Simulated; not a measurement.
Input file:

```
crystal:
  periodic: [false, false, false]
  atoms:
    - symbol: C
      position_ang: [0.477953, 0.293971, -0.250906]
    - symbol: F
      position_ang: [1.168253, 1.062942, 0.450894]
    - symbol: S
      position_ang: [-1.020580, 0.326341, -0.964925]
    - symbol: S
      position_ang: [0.639875, -1.227343, -0.895773]
basis:
  gaussian:
    orbitals: def2-TZVPD
hamiltonian:
  xc: {name: PBE0}
total_charge: 1
output: {forces: true, orbitals: {seedname: orbitals}}
```

Run with:

```sh
dft run input.yaml --threads 1 --pin off --max-ram 2610MiB --events-out events.jsonl --progress --plain --runs-dir runs
```

Geometry: PBE0-D3(BJ)/def2-SVP.

Theory: isolated molecule in a Gaussian basis; Kohn-Sham density functional theory, functional PBE0.

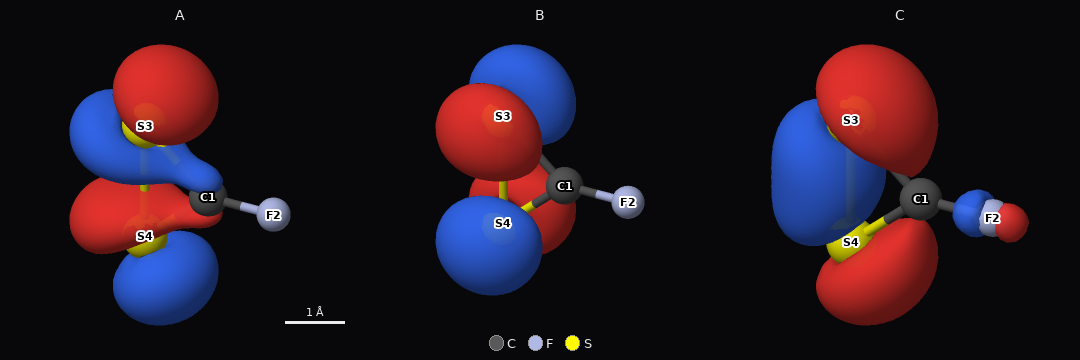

CFS₂ (SMILES FC1=[S+]S1) (charge +1). Three frontier orbitals at ±0.15 Å⁻³ᐟ² (blue and red are the two phases), in no order.

Q: Which picture is the HOMO−1, the HOMO and the LUMO?

A: C is the HOMO−1 (−17.14 eV). Its weight (Hirshfeld) is mainly on S4 (about 45 %), S3 (about 45 %) and C1 (about 10 %); it is symmetric in the molecular plane (an in-plane orbital: σ, lone-pair or in-plane π type). B is the HOMO (−13.89 eV). By Hirshfeld shares it lies mainly on S4 (about 45 %) and S3 (about 45 %); it changes sign across the molecular plane (π type); π-antibonding (a node) across S3–S4. A is the LUMO (−10.21 eV). It lies mainly on S4 (about 45 %) and S3 (about 45 %); it is symmetric in the molecular plane (an in-plane orbital: σ, lone-pair or in-plane π type).

Q: What is the HOMO–LUMO gap?

A: 3.68 eV between the orbital energies.

Run time: the run behind this (4 atoms in its input) took 3.6 s (wall time) on one thread of Intel Xeon 6975P-C (Granite Rapids). The host was shared with other jobs. The program was a development build.
